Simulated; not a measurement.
## Molecular dynamics, with input and output: GeHF₃ (part 1 of 3)

System: GeHF₃.
Method: RKS B3LYP-D4/def2-SVP.

It belongs to a series of runs on one base structure; here: dynamics from the highest image of the converged band.

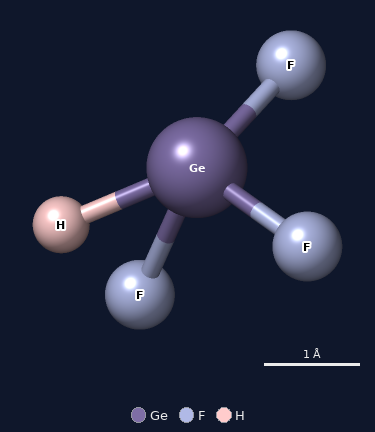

Fig. 1: The input geometry (ball-and-stick view, seen at a tilt). Sticks mark near contacts.

The input
```yaml
crystal:
  periodic: [false, false, false]
  atoms:
    - { symbol: Ge, position_ang: [0.257149, 0.013057, -0.309796] }
    - { symbol: F, position_ang: [0.884157, -0.030219, 1.530177] }
    - { symbol: H, position_ang: [1.699091, 0.006573, 0.427894] }
    - { symbol: F, position_ang: [-0.835799, 1.35442, -0.371905] }
    - { symbol: F, position_ang: [-0.811199, -1.343832, -0.431669] }
basis:
  gaussian: { orbitals: def2-SVP }
hamiltonian:
  xc: b3lyp
  dispersion: d4
md:
  timestep: 0.5
  n_steps: 200
  ensemble: nve
  temperature: 100.0
  initial_velocities: maxwell_boltzmann
  seed: 11446
```

Machine: 1 thread of Arm Neoverse V2, 24 GiB of memory available, shared host.

Launched with:
```bash
dft run input.yaml --threads 1 --pin off --max-ram 2048MiB --backend cpu --events-out ev --progress --plain --runs-dir out
```

The program's output
```
Engine: dft, aarch64-unknown-linux-gnu
Functional definition: B3LYP
  parameter a0 = 0.2
  parameter ax = 0.72
  parameter ac = 0.81
  exchange = (1 - a0 - ax)*slater_x + ax*b88_x + a0*exact_x
  correlation = (1 - ac)*vwn_rpa_c + ac*lyp_c
809 factors; integrals over basis functions are off by at most 3.6e-4 eV
mean field evaluation 1: about -64667.9238 eV, gradient 5.7e1 eV
mean field evaluation 2: about -64649.2207 eV, gradient 1.2e2 eV
mean field evaluation 4: about -64673.0093 eV, gradient 6.0e0 eV
mean field evaluation 8: about -64673.0792 eV, gradient 3.5e-2 eV
mean field -64673.07918028 eV, -2376.6918228876 hartree, gradient 2.7e-5 eV, S^2 0.000000; 0 other end points of the search recorded, 0 dependent functions left out
the calculation of the forces begins
reference -64673.07936034 eV, -2376.6918295049 hartree; 30, 30 occupied and 49, 49 virtual orbitals, 809 factors
md step     0: t =     0.00 fs  T =   100.0 K  F+E_penalty+E_count = -64673.19325612 eV  E_kin = 0.038778 eV  conserved = -64673.15447812 eV  (26 SCF iters)
these checks for a lower state are left out or cut short: starts, cluster_reference, orbital_swaps, neighbouring_geometries, increment
809 factors; integrals over basis functions are off by at most 3.6e-4 eV
mean field evaluation 16: about -64673.0696 eV, gradient 3.1e-1 eV
mean field -64673.07909337 eV, -2376.6918196938 hartree, gradient 2.3e-5 eV, S^2 0.000000; 0 other end points of the search recorded, 0 dependent functions left out
the calculation of the forces begins
reference -64673.07927339 eV, -2376.6918263095 hartree; 30, 30 occupied and 49, 49 virtual orbitals, 809 factors
md step     1: t =     0.50 fs  T =    99.7 K  F+E_penalty+E_count = -64673.19313608 eV  E_kin = 0.038659 eV  conserved = -64673.15447738 eV  (24 SCF iters)
[... from here on the SCF iterations and repeated set-up lines of each step are left out, up to the last step ...]
md step     2: t =     1.00 fs  T =    98.4 K  F+E_penalty+E_count = -64673.19263927 eV  E_kin = 0.038164 eV  conserved = -64673.15447511 eV  (24 SCF iters)
md step     3: t =     1.50 fs  T =    96.3 K  F+E_penalty+E_count = -64673.19180014 eV  E_kin = 0.037329 eV  conserved = -64673.15447144 eV  (24 SCF iters)
md step     4: t =     2.00 fs  T =    93.4 K  F+E_penalty+E_count = -64673.19067527 eV  E_kin = 0.036209 eV  conserved = -64673.15446671 eV  (24 SCF iters)
md step     5: t =     2.50 fs  T =    89.9 K  F+E_penalty+E_count = -64673.18933837 eV  E_kin = 0.034877 eV  conserved = -64673.15446132 eV  (25 SCF iters)
md step     6: t =     3.00 fs  T =    86.2 K  F+E_penalty+E_count = -64673.18787227 eV  E_kin = 0.033418 eV  conserved = -64673.15445425 eV  (24 SCF iters)
md step     7: t =     3.50 fs  T =    82.3 K  F+E_penalty+E_count = -64673.18636772 eV  E_kin = 0.031919 eV  conserved = -64673.15444892 eV  (24 SCF iters)
md step     8: t =     4.00 fs  T =    78.6 K  F+E_penalty+E_count = -64673.18490774 eV  E_kin = 0.030464 eV  conserved = -64673.15444410 eV  (26 SCF iters)
md step     9: t =     4.50 fs  T =    75.1 K  F+E_penalty+E_count = -64673.18356833 eV  E_kin = 0.029129 eV  conserved = -64673.15443959 eV  (26 SCF iters)
md step    10: t =     5.00 fs  T =    72.2 K  F+E_penalty+E_count = -64673.18241750 eV  E_kin = 0.027980 eV  conserved = -64673.15443758 eV  (25 SCF iters)
md step    11: t =     5.50 fs  T =    69.8 K  F+E_penalty+E_count = -64673.18150799 eV  E_kin = 0.027074 eV  conserved = -64673.15443445 eV  (26 SCF iters)
md step    12: t =     6.00 fs  T =    68.2 K  F+E_penalty+E_count = -64673.18089224 eV  E_kin = 0.026461 eV  conserved = -64673.15443118 eV  (26 SCF iters)
md step    13: t =     6.50 fs  T =    67.6 K  F+E_penalty+E_count = -64673.18062383 eV  E_kin = 0.026197 eV  conserved = -64673.15442710 eV  (25 SCF iters)
md step    14: t =     7.00 fs  T =    67.9 K  F+E_penalty+E_count = -64673.18076954 eV  E_kin = 0.026348 eV  conserved = -64673.15442139 eV  (25 SCF iters)
md step    15: t =     7.50 fs  T =    69.7 K  F+E_penalty+E_count = -64673.18142206 eV  E_kin = 0.027009 eV  conserved = -64673.15441316 eV  (26 SCF iters)
md step    16: t =     8.00 fs  T =    73.0 K  F+E_penalty+E_count = -64673.18271430 eV  E_kin = 0.028313 eV  conserved = -64673.15440145 eV  (25 SCF iters)
md step    17: t =     8.50 fs  T =    78.5 K  F+E_penalty+E_count = -64673.18483488 eV  E_kin = 0.030449 eV  conserved = -64673.15438556 eV  (26 SCF iters)
md step    18: t =     9.00 fs  T =    86.9 K  F+E_penalty+E_count = -64673.18804344 eV  E_kin = 0.033680 eV  conserved = -64673.15436371 eV  (31 SCF iters)
md step    19: t =     9.50 fs  T =    98.9 K  F+E_penalty+E_count = -64673.19269066 eV  E_kin = 0.038356 eV  conserved = -64673.15433493 eV  (31 SCF iters)
md step    20: t =    10.00 fs  T =   115.9 K  F+E_penalty+E_count = -64673.19923763 eV  E_kin = 0.044940 eV  conserved = -64673.15429773 eV  (27 SCF iters)
md step    21: t =    10.50 fs  T =   139.3 K  F+E_penalty+E_count = -64673.20828070 eV  E_kin = 0.054030 eV  conserved = -64673.15425043 eV  (31 SCF iters)
md step    22: t =    11.00 fs  T =   171.2 K  F+E_penalty+E_count = -64673.22058000 eV  E_kin = 0.066389 eV  conserved = -64673.15419090 eV  (32 SCF iters)
md step    23: t =    11.50 fs  T =   214.0 K  F+E_penalty+E_count = -64673.23709259 eV  E_kin = 0.082975 eV  conserved = -64673.15411731 eV  (27 SCF iters)
md step    24: t =    12.00 fs  T =   270.7 K  F+E_penalty+E_count = -64673.25900400 eV  E_kin = 0.104975 eV  conserved = -64673.15402898 eV  (27 SCF iters)
md step    25: t =    12.50 fs  T =   345.1 K  F+E_penalty+E_count = -64673.28774628 eV  E_kin = 0.133818 eV  conserved = -64673.15392838 eV  (27 SCF iters)
md step    26: t =    13.00 fs  T =   441.3 K  F+E_penalty+E_count = -64673.32497173 eV  E_kin = 0.171146 eV  conserved = -64673.15382561 eV  (27 SCF iters)
md step    27: t =    13.50 fs  T =   563.9 K  F+E_penalty+E_count = -64673.37241861 eV  E_kin = 0.218671 eV  conserved = -64673.15374727 eV  (27 SCF iters, 3 dispersion substeps)
md step    28: t =    14.00 fs  T =   716.4 K  F+E_penalty+E_count = -64673.43154309 eV  E_kin = 0.277791 eV  conserved = -64673.15375167 eV  (27 SCF iters, 3 dispersion substeps)
md step    29: t =    14.50 fs  T =   899.4 K  F+E_penalty+E_count = -64673.50270782 eV  E_kin = 0.348756 eV  conserved = -64673.15395154 eV  (26 SCF iters, 3 dispersion substeps)
md step    30: t =    15.00 fs  T =  1106.6 K  F+E_penalty+E_count = -64673.58364171 eV  E_kin = 0.429115 eV  conserved = -64673.15452709 eV  (26 SCF iters, 3 dispersion substeps)
md step    31: t =    15.50 fs  T =  1318.7 K  F+E_penalty+E_count = -64673.66705161 eV  E_kin = 0.511368 eV  conserved = -64673.15568394 eV  (26 SCF iters, 3 dispersion substeps)
md step    32: t =    16.00 fs  T =  1497.7 K  F+E_penalty+E_count = -64673.73821659 eV  E_kin = 0.580793 eV  conserved = -64673.15742316 eV  (26 SCF iters, 3 dispersion substeps)
md step    33: t =    16.50 fs  T =  1591.3 K  F+E_penalty+E_count = -64673.77609157 eV  E_kin = 0.617070 eV  conserved = -64673.15902166 eV  (29 SCF iters, 3 dispersion substeps)
md step    34: t =    17.00 fs  T =  1563.5 K  F+E_penalty+E_count = -64673.76496573 eV  E_kin = 0.606301 eV  conserved = -64673.15866478 eV  (29 SCF iters, 3 dispersion substeps)
md step    35: t =    17.50 fs  T =  1455.9 K  F+E_penalty+E_count = -64673.71950391 eV  E_kin = 0.564577 eV  conserved = -64673.15492683 eV  (29 SCF iters, 3 dispersion substeps)
md step    36: t =    18.00 fs  T =  1415.7 K  F+E_penalty+E_count = -64673.69946682 eV  E_kin = 0.548995 eV  conserved = -64673.15047201 eV  (26 SCF iters, 3 dispersion substeps)
md step    37: t =    18.50 fs  T =  1591.0 K  F+E_penalty+E_count = -64673.76794635 eV  E_kin = 0.616955 eV  conserved = -64673.15099178 eV  (26 SCF iters, 3 dispersion substeps)
md step    38: t =    19.00 fs  T =  1958.6 K  F+E_penalty+E_count = -64673.91598960 eV  E_kin = 0.759506 eV  conserved = -64673.15648406 eV  (26 SCF iters, 3 dispersion substeps)
md step    39: t =    19.50 fs  T =  2329.4 K  F+E_penalty+E_count = -64674.06433383 eV  E_kin = 0.903312 eV  conserved = -64673.16102177 eV  (26 SCF iters, 3 dispersion substeps)
md step    40: t =    20.00 fs  T =  2532.1 K  F+E_penalty+E_count = -64674.14352595 eV  E_kin = 0.981906 eV  conserved = -64673.16161989 eV  (26 SCF iters, 3 dispersion substeps)
md step    41: t =    20.50 fs  T =  2525.9 K  F+E_penalty+E_count = -64674.13916683 eV  E_kin = 0.979502 eV  conserved = -64673.15966524 eV  (26 SCF iters, 3 dispersion substeps)
md step    42: t =    21.00 fs  T =  2370.8 K  F+E_penalty+E_count = -64674.07654929 eV  E_kin = 0.919363 eV  conserved = -64673.15718598 eV  (26 SCF iters, 3 dispersion substeps)
md step    43: t =    21.50 fs  T =  2157.4 K  F+E_penalty+E_count = -64673.99176729 eV  E_kin = 0.836593 eV  conserved = -64673.15517388 eV  (26 SCF iters, 3 dispersion substeps)
md step    44: t =    22.00 fs  T =  1964.6 K  F+E_penalty+E_count = -64673.91567469 eV  E_kin = 0.761851 eV  conserved = -64673.15382360 eV  (27 SCF iters, 3 dispersion substeps)
md step    45: t =    22.50 fs  T =  1848.1 K  F+E_penalty+E_count = -64673.86970559 eV  E_kin = 0.716671 eV  conserved = -64673.15303439 eV  (27 SCF iters, 3 dispersion substeps)
md step    46: t =    23.00 fs  T =  1841.2 K  F+E_penalty+E_count = -64673.86667459 eV  E_kin = 0.713983 eV  conserved = -64673.15269189 eV  (26 SCF iters, 3 dispersion substeps)
md step    47: t =    23.50 fs  T =  1958.3 K  F+E_penalty+E_count = -64673.91218675 eV  E_kin = 0.759407 eV  conserved = -64673.15277986 eV  (26 SCF iters, 3 dispersion substeps)
md step    48: t =    24.00 fs  T =  2195.5 K  F+E_penalty+E_count = -64674.00477226 eV  E_kin = 0.851356 eV  conserved = -64673.15341651 eV  (26 SCF iters, 3 dispersion substeps)
md step    49: t =    24.50 fs  T =  2525.4 K  F+E_penalty+E_count = -64674.13414074 eV  E_kin = 0.979299 eV  conserved = -64673.15484137 eV  (26 SCF iters, 3 dispersion substeps)
md step    50: t =    25.00 fs  T =  2889.8 K  F+E_penalty+E_count = -64674.27789674 eV  E_kin = 1.120602 eV  conserved = -64673.15729518 eV  (27 SCF iters, 3 dispersion substeps)
md step    51: t =    25.50 fs  T =  3193.4 K  F+E_penalty+E_count = -64674.39893072 eV  E_kin = 1.238329 eV  conserved = -64673.16060124 eV  (26 SCF iters, 3 dispersion substeps)
md step    52: t =    26.00 fs  T =  3318.8 K  F+E_penalty+E_count = -64674.45021332 eV  E_kin = 1.286958 eV  conserved = -64673.16325557 eV  (26 SCF iters, 3 dispersion substeps)
md step    53: t =    26.50 fs  T =  3192.0 K  F+E_penalty+E_count = -64674.39965262 eV  E_kin = 1.237795 eV  conserved = -64673.16185810 eV  (26 SCF iters, 3 dispersion substeps)
md step    54: t =    27.00 fs  T =  2897.2 K  F+E_penalty+E_count = -64674.27792558 eV  E_kin = 1.123476 eV  conserved = -64673.15444985 eV  (26 SCF iters, 3 dispersion substeps)
md step    55: t =    27.50 fs  T =  2703.9 K  F+E_penalty+E_count = -64674.19613577 eV  E_kin = 1.048531 eV  conserved = -64673.14760459 eV  (26 SCF iters, 3 dispersion substeps)
md step    56: t =    28.00 fs  T =  2832.7 K  F+E_penalty+E_count = -64674.24909961 eV  E_kin = 1.098473 eV  conserved = -64673.15062657 eV  (26 SCF iters, 3 dispersion substeps)
md step    57: t =    28.50 fs  T =  3188.1 K  F+E_penalty+E_count = -64674.39541660 eV  E_kin = 1.236286 eV  conserved = -64673.15913013 eV  (26 SCF iters, 3 dispersion substeps)
md step    58: t =    29.00 fs  T =  3480.4 K  F+E_penalty+E_count = -64674.51290623 eV  E_kin = 1.349638 eV  conserved = -64673.16326822 eV  (29 SCF iters, 3 dispersion substeps)
md step    59: t =    29.50 fs  T =  3534.4 K  F+E_penalty+E_count = -64674.53245763 eV  E_kin = 1.370567 eV  conserved = -64673.16189031 eV  (29 SCF iters, 3 dispersion substeps)
md step    60: t =    30.00 fs  T =  3369.7 K  F+E_penalty+E_count = -64674.46527000 eV  E_kin = 1.306720 eV  conserved = -64673.15854965 eV  (26 SCF iters, 3 dispersion substeps)
md step    61: t =    30.50 fs  T =  3098.6 K  F+E_penalty+E_count = -64674.35717464 eV  E_kin = 1.201556 eV  conserved = -64673.15561822 eV  (26 SCF iters, 3 dispersion substeps)
md step    62: t =    31.00 fs  T =  2832.3 K  F+E_penalty+E_count = -64674.25203676 eV  E_kin = 1.098328 eV  conserved = -64673.15370909 eV  (29 SCF iters, 3 dispersion substeps)
md step    63: t =    31.50 fs  T =  2648.9 K  F+E_penalty+E_count = -64674.17988311 eV  E_kin = 1.027194 eV  conserved = -64673.15268917 eV  (29 SCF iters, 3 dispersion substeps)
md step    64: t =    32.00 fs  T =  2591.6 K  F+E_penalty+E_count = -64674.15729909 eV  E_kin = 1.004972 eV  conserved = -64673.15232675 eV  (30 SCF iters, 3 dispersion substeps)
md step    65: t =    32.50 fs  T =  2676.1 K  F+E_penalty+E_count = -64674.19026733 eV  E_kin = 1.037743 eV  conserved = -64673.15252417 eV  (30 SCF iters, 3 dispersion substeps)
md step    66: t =    33.00 fs  T =  2893.6 K  F+E_penalty+E_count = -64674.27546790 eV  E_kin = 1.122096 eV  conserved = -64673.15337223 eV  (30 SCF iters, 3 dispersion substeps)
md step    67: t =    33.50 fs  T =  3207.7 K  F+E_penalty+E_count = -64674.39901617 eV  E_kin = 1.243892 eV  conserved = -64673.15512459 eV  (29 SCF iters, 3 dispersion substeps)
md step    68: t =    34.00 fs  T =  3546.3 K  F+E_penalty+E_count = -64674.53319042 eV  E_kin = 1.375170 eV  conserved = -64673.15802085 eV  (29 SCF iters, 3 dispersion substeps)
md step    69: t =    34.50 fs  T =  3797.6 K  F+E_penalty+E_count = -64674.63433031 eV  E_kin = 1.472625 eV  conserved = -64673.16170566 eV  (29 SCF iters, 3 dispersion substeps)
md step    70: t =    35.00 fs  T =  3834.7 K  F+E_penalty+E_count = -64674.65110469 eV  E_kin = 1.487029 eV  conserved = -64673.16407601 eV  (29 SCF iters, 3 dispersion substeps)
md step    71: t =    35.50 fs  T =  3603.8 K  F+E_penalty+E_count = -64674.55852677 eV  E_kin = 1.397466 eV  conserved = -64673.16106125 eV  (29 SCF iters, 3 dispersion substeps)
md step    72: t =    36.00 fs  T =  3252.0 K  F+E_penalty+E_count = -64674.41306187 eV  E_kin = 1.261073 eV  conserved = -64673.15198917 eV  (30 SCF iters, 3 dispersion substeps)
md step    73: t =    36.50 fs  T =  3099.7 K  F+E_penalty+E_count = -64674.34870181 eV  E_kin = 1.202020 eV  conserved = -64673.14668186 eV  (30 SCF iters, 3 dispersion substeps)
md step    74: t =    37.00 fs  T =  3315.9 K  F+E_penalty+E_count = -64674.43874336 eV  E_kin = 1.285838 eV  conserved = -64673.15290515 eV  (29 SCF iters, 3 dispersion substeps)
md step    75: t =    37.50 fs  T =  3701.1 K  F+E_penalty+E_count = -64674.59690393 eV  E_kin = 1.435210 eV  conserved = -64673.16169385 eV  (30 SCF iters, 3 dispersion substeps)
md step    76: t =    38.00 fs  T =  3940.3 K  F+E_penalty+E_count = -64674.69203054 eV  E_kin = 1.527974 eV  conserved = -64673.16405693 eV  (29 SCF iters, 3 dispersion substeps)
md step    77: t =    38.50 fs  T =  3908.3 K  F+E_penalty+E_count = -64674.67694618 eV  E_kin = 1.515559 eV  conserved = -64673.16138675 eV  (29 SCF iters, 3 dispersion substeps)
md step    78: t =    39.00 fs  T =  3672.6 K  F+E_penalty+E_count = -64674.58183614 eV  E_kin = 1.424149 eV  conserved = -64673.15768690 eV  (26 SCF iters, 3 dispersion substeps)
md step    79: t =    39.50 fs  T =  3363.1 K  F+E_penalty+E_count = -64674.45898116 eV  E_kin = 1.304129 eV  conserved = -64673.15485265 eV  (29 SCF iters, 3 dispersion substeps)
md step    80: t =    40.00 fs  T =  3090.3 K  F+E_penalty+E_count = -64674.35151097 eV  E_kin = 1.198364 eV  conserved = -64673.15314731 eV  (29 SCF iters, 3 dispersion substeps)
md step    81: t =    40.50 fs  T =  2925.0 K  F+E_penalty+E_count = -64674.28658655 eV  E_kin = 1.134259 eV  conserved = -64673.15232803 eV  (30 SCF iters, 3 dispersion substeps)
md step    82: t =    41.00 fs  T =  2902.3 K  F+E_penalty+E_count = -64674.27763965 eV  E_kin = 1.125460 eV  conserved = -64673.15217958 eV  (30 SCF iters, 3 dispersion substeps)
md step    83: t =    41.50 fs  T =  3028.6 K  F+E_penalty+E_count = -64674.32711174 eV  E_kin = 1.174440 eV  conserved = -64673.15267167 eV  (30 SCF iters, 3 dispersion substeps)
md step    84: t =    42.00 fs  T =  3282.5 K  F+E_penalty+E_count = -64674.42684789 eV  E_kin = 1.272873 eV  conserved = -64673.15397486 eV  (30 SCF iters, 3 dispersion substeps)
md step    85: t =    42.50 fs  T =  3608.9 K  F+E_penalty+E_count = -64674.55582043 eV  E_kin = 1.399447 eV  conserved = -64673.15637338 eV  (30 SCF iters, 3 dispersion substeps)
md step    86: t =    43.00 fs  T =  3911.8 K  F+E_penalty+E_count = -64674.67684052 eV  E_kin = 1.516936 eV  conserved = -64673.15990499 eV  (29 SCF iters, 3 dispersion substeps)
md step    87: t =    43.50 fs  T =  4061.3 K  F+E_penalty+E_count = -64674.73830600 eV  E_kin = 1.574885 eV  conserved = -64673.16342127 eV  (29 SCF iters, 3 dispersion substeps)
md step    88: t =    44.00 fs  T =  3949.0 K  F+E_penalty+E_count = -64674.69481225 eV  E_kin = 1.531347 eV  conserved = -64673.16346515 eV  (29 SCF iters, 3 dispersion substeps)
md step    89: t =    44.50 fs  T =  3614.5 K  F+E_penalty+E_count = -64674.55816934 eV  E_kin = 1.401648 eV  conserved = -64673.15652138 eV  (29 SCF iters, 3 dispersion substeps)
md step    90: t =    45.00 fs  T =  3325.8 K  F+E_penalty+E_count = -64674.43729826 eV  E_kin = 1.289668 eV  conserved = -64673.14763028 eV  (29 SCF iters, 3 dispersion substeps)
md step    91: t =    45.50 fs  T =  3373.7 K  F+E_penalty+E_count = -64674.45709565 eV  E_kin = 1.308247 eV  conserved = -64673.14884826 eV  (29 SCF iters, 3 dispersion substeps)
md step    92: t =    46.00 fs  T =  3719.8 K  F+E_penalty+E_count = -64674.60085665 eV  E_kin = 1.442470 eV  conserved = -64673.15838689 eV  (30 SCF iters, 3 dispersion substeps)
md step    93: t =    46.50 fs  T =  4045.6 K  F+E_penalty+E_count = -64674.73289167 eV  E_kin = 1.568807 eV  conserved = -64673.16408492 eV  (29 SCF iters, 3 dispersion substeps)
md step    94: t =    47.00 fs  T =  4119.5 K  F+E_penalty+E_count = -64674.76054468 eV  E_kin = 1.597476 eV  conserved = -64673.16306831 eV  (30 SCF iters, 3 dispersion substeps)
md step    95: t =    47.50 fs  T =  3940.1 K  F+E_penalty+E_count = -64674.68724045 eV  E_kin = 1.527888 eV  conserved = -64673.15935287 eV  (29 SCF iters, 3 dispersion substeps)
md step    96: t =    48.00 fs  T =  3628.3 K  F+E_penalty+E_count = -64674.56293603 eV  E_kin = 1.406974 eV  conserved = -64673.15596192 eV  (27 SCF iters, 3 dispersion substeps)
md step    97: t =    48.50 fs  T =  3312.0 K  F+E_penalty+E_count = -64674.43806638 eV  E_kin = 1.284333 eV  conserved = -64673.15373327 eV  (30 SCF iters, 3 dispersion substeps)
md step    98: t =    49.00 fs  T =  3081.8 K  F+E_penalty+E_count = -64674.34761336 eV  E_kin = 1.195069 eV  conserved = -64673.15254434 eV  (31 SCF iters, 3 dispersion substeps)
md step    99: t =    49.50 fs  T =  2988.3 K  F+E_penalty+E_count = -64674.31092102 eV  E_kin = 1.158793 eV  conserved = -64673.15212831 eV  (31 SCF iters, 3 dispersion substeps)
md step   100: t =    50.00 fs  T =  3049.5 K  F+E_penalty+E_count = -64674.33489889 eV  E_kin = 1.182539 eV  conserved = -64673.15235983 eV  (31 SCF iters, 3 dispersion substeps)
md step   101: t =    50.50 fs  T =  3255.4 K  F+E_penalty+E_count = -64674.41569472 eV  E_kin = 1.262380 eV  conserved = -64673.15331486 eV  (31 SCF iters, 3 dispersion substeps)
md step   102: t =    51.00 fs  T =  3565.0 K  F+E_penalty+E_count = -64674.53767047 eV  E_kin = 1.382438 eV  conserved = -64673.15523206 eV  (30 SCF iters, 3 dispersion substeps)
md step   103: t =    51.50 fs  T =  3899.4 K  F+E_penalty+E_count = -64674.67040803 eV  E_kin = 1.512108 eV  conserved = -64673.15830046 eV  (29 SCF iters, 3 dispersion substeps)
md step   104: t =    52.00 fs  T =  4140.1 K  F+E_penalty+E_count = -64674.76745400 eV  E_kin = 1.605443 eV  conserved = -64673.16201072 eV  (30 SCF iters, 3 dispersion substeps)
```

Run time: the B3LYP-D4/def2-SVP dynamics run behind this (5 atoms in its input) took 7.1 min (wall time) on one thread of Arm Neoverse V2. The machine was shared, and the program was a development build.
